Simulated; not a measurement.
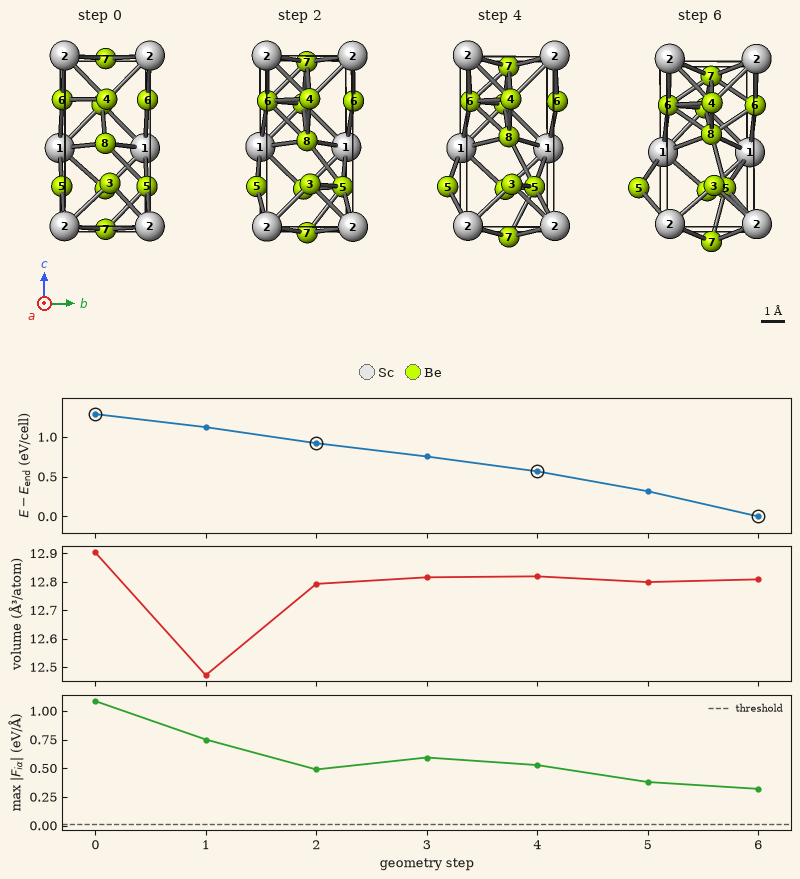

Frames of a relaxation of solid ScBe3 (built on the Cu3Au (L1_2)_221 type) (coarse preliminary run), marked on the history of the run. A ball-and-stick model of the cell of the calculation, seen from a free direction.

All numbers below come from an electronic-structure code, DFT PBE, scalar-relativistic, plane waves, PAW.

The input:
```yaml
crystal:
  lattice:
    - [3.6546888884, -0.0964037753, 0.0205440134]
    - [-0.0964037753, 3.7630790215, 0.0099027497]
    - [0.0410880268, 0.0198054995, 7.5108069904]
  atoms:
    - { symbol: Sc, position: [0.0151415298, -0.0078447565, 0.4899654963] }
    - { symbol: Sc, position: [-0.0238808108, -0.002665356, 0.0016972364] }
    - { symbol: Be, position: [-0.0041936913, 0.5283132881, 0.2528055837] }
    - { symbol: Be, position: [-0.0031885102, 0.4895093394, 0.7454951701] }
    - { symbol: Be, position: [0.5042792254, 0.9901565638, 0.2504462296] }
    - { symbol: Be, position: [0.514849098, 0.9954431235, 0.7580354955] }
    - { symbol: Be, position: [0.4920855864, 0.5054058253, -0.0006781672] }
    - { symbol: Be, position: [0.5049075727, 0.5016819724, 0.5022329557] }
basis:
  ecutwfc: 420
kpoints:
  mp_grid: { grid: [6, 6, 4] }
hamiltonian:
  xc: pbe
scf:
  occupations: { method: gaussian, width: 0.1 }
output:
  forces: true
  stress: true
  eigenvalues: true
relax:
  adjacent_minimum: "off"
  f_tol: 0.015
  max_steps: 120
  cell: { stress_tol: 0.15 }
```

Command:
```bash
dft run input.yaml --threads 1 --pin off --max-ram 2560MiB --backend cpu --events-out ev --progress --plain --runs-dir out
```

What happens along the run?

The run was cut off at its time limit before the relaxation converged, so the last structure is only a point on the way. Over 6 geometry steps the energy falls by 1.286 eV per cell of the calculation. The largest force component goes from 1.1 to 0.32 eV/Å. The pressure goes from −0.40 to −0.09 GPa. The atom that moves furthest relative to the cell is Be5 (1.06 Å along −b). Largest moves by element: Be 1.06 Å, Sc 0.18 Å. The drawn cell changes as follows: a 3.656 → 3.680 Å (+0.7 %), b 3.764 → 3.829 Å (+1.7 %), c 7.511 → 7.272 Å (−3.2 %), α 89.7° → 89.9°, β 89.4° → 89.7°, γ 93.0° → 89.9°; the volume changes by −0.7 %. Near-neighbour distances that change, for instance: Be3–Be5 2.565 → 1.949 Å, Be3–Be5 (another image) 2.478 → 1.954 Å, Be6–Be8 2.701 → 2.285 Å, Be4–Be7 2.643 → 2.245 Å. New bonds form: Be3–Be5 (2.56 → 1.95 Å). Bond angles that change, for instance: Sc1–Be5–Sc2 179.3° → 128.0°, Sc1–Be5–Sc2 177.7° → 127.2°, Sc2–Be7–Sc2 178.8° → 152.2°. The space group stays P1 (No. 1). The run took 110 s on 1 thread of Intel(R) Xeon(R) Platinum 8488C (Sapphire Rapids) (shared host), peak memory 0.49 GiB. From step 0 to 2: Be5 moves most (0.26 Å), volume −0.9 %, energy −0.366 eV per cell of the calculation. From step 2 to 4: Be5 moves most (0.40 Å), volume +0.2 %, energy −0.354 eV per cell of the calculation. From step 4 to 6: Be5 moves most (0.40 Å), energy −0.566 eV per cell of the calculation.
